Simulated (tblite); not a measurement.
## C₆H₂MoO₆ (charge +1): property calculation

- system: C₆H₂MoO₆ (Mo(C(OH)H)(CO)5), charge +1, multiplicity 2
- method: IPEA1-xTB, R-SCC (tblite 0.8.0)

The geometry is that of the parent species in another charge or spin state. The geometry comes from this level: GFN2-xTB.

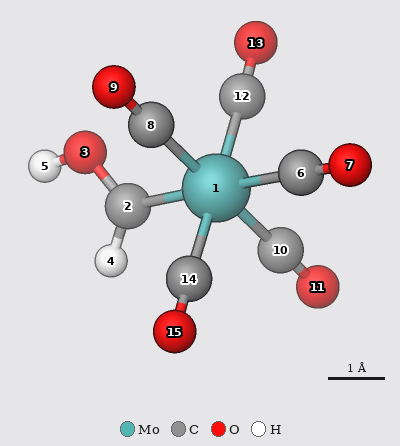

*The structure (ball-and-stick view, seen at an oblique angle; atoms are numbered from 1 in the order of the input). Sticks mark near contacts.*

## Input file (script.py)
```python
"""IPEA1-xTB solvation energies"""
import json
import numpy as np
from tblite.interface import Calculator
from tblite.interface import symbols_to_numbers

symbols = list(map(str, np.loadtxt("input.xyz", skiprows=2, usecols=0, dtype=str, ndmin=1)))
numbers = np.array(symbols_to_numbers(symbols))
positions = np.loadtxt("input.xyz", skiprows=2, usecols=(1, 2, 3), ndmin=2) / 0.52917721

def energy(solvent=None):
    calculator = Calculator("IPEA1-xTB", numbers, positions, charge=1, uhf=1)
    calculator.set("verbosity", 0)
    if solvent:
        calculator.add("gbsa-solvation", solvent)
    return calculator.singlepoint()

wfn = energy()
solvents = ["ch2cl2", "chcl3", "methanol", "toluene", "cs2", "benzene", "ether", "acetone"]
runs = [energy(s) for s in solvents]
print(f"gas phase: E = {wfn.get('energy'):.8f} Eh, dipole {np.linalg.norm(wfn.get('dipole')) * 2.541746:.3f} D")
print("solvent          dG(solv)/eV   dipole/D")
for s, x in zip(solvents, runs):
    print(f"{s:<14} {(x.get('energy') - wfn.get('energy')) * 27.211386:12.4f} {np.linalg.norm(x.get('dipole')) * 2.541746:12.3f}")
out = {k: np.asarray(wfn.get(k)).tolist() for k in ("energy", "gradient", "charges", "dipole", "orbital-energies", "orbital-occupations")}
out.update(symbols=symbols, positions=(positions * 0.529177210903).tolist(), state_energies=[float(x.get("energy")) for x in runs], state_dipoles=[float(np.linalg.norm(x.get("dipole"))) for x in runs])
json.dump(out, open("results.json", "w"))
```

## File input.xyz
```
15
start geometry
Mo    -0.052300    -0.056760    -0.419280
C     -0.066450    -0.063130     1.651630
O      0.678450     0.735170     2.353280
H     -0.686230    -0.723240     2.297950
H      0.606870     0.662190     3.325740
C     -0.062800    -0.075690    -2.397320
O     -0.085360    -0.103040    -3.535040
C      1.921140    -0.011290    -0.391370
O      3.055720     0.051580    -0.365170
C     -2.024060    -0.079140    -0.423260
O     -3.161330    -0.110210    -0.433450
C      0.003970     1.916540    -0.403170
O      0.075630     3.050750    -0.394370
C     -0.083720    -2.028250    -0.422720
O     -0.119540    -3.165460    -0.443440
```

Hardware: 1 thread of Arm Neoverse N1, 90 GiB of memory available, shared host.

Launch command:
```bash
python script.py
```

## The program's output
```
gas phase: E = -45.49419558 Eh, dipole 2.937 D
solvent          dG(solv)/eV   dipole/D
ch2cl2              -1.7555        3.887
chcl3               -1.7555        3.887
methanol            -2.0937        4.366
toluene             -1.7217        3.857
cs2                 -1.3151        3.669
benzene             -1.7217        3.857
ether               -1.7996        4.066
acetone             -2.0931        4.337
```

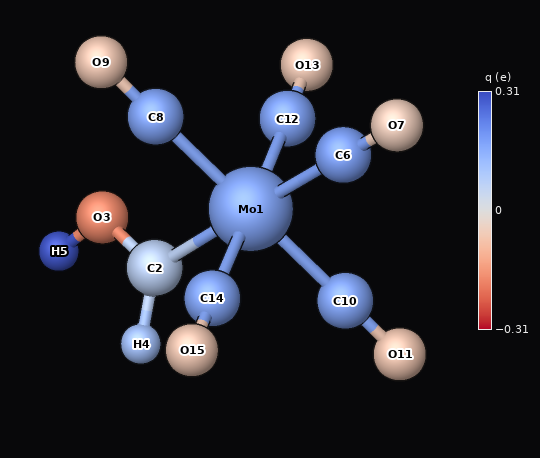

*Mulliken charges, as the colour of each atom (ball-and-stick view, seen at a tilt; atoms are numbered from 1 in the order of the input).*

By element: Mo +0.17, C +0.07 to +0.18, O −0.18 to −0.05 and H +0.11 to +0.29 e.

## Results in brief

- outcome: converged
- total energy: −45.494196 hartree
- basis functions: 73
- largest force: 3.677 eV/Å
- wall time: 0.53 s
- peak memory: 0.11 GiB
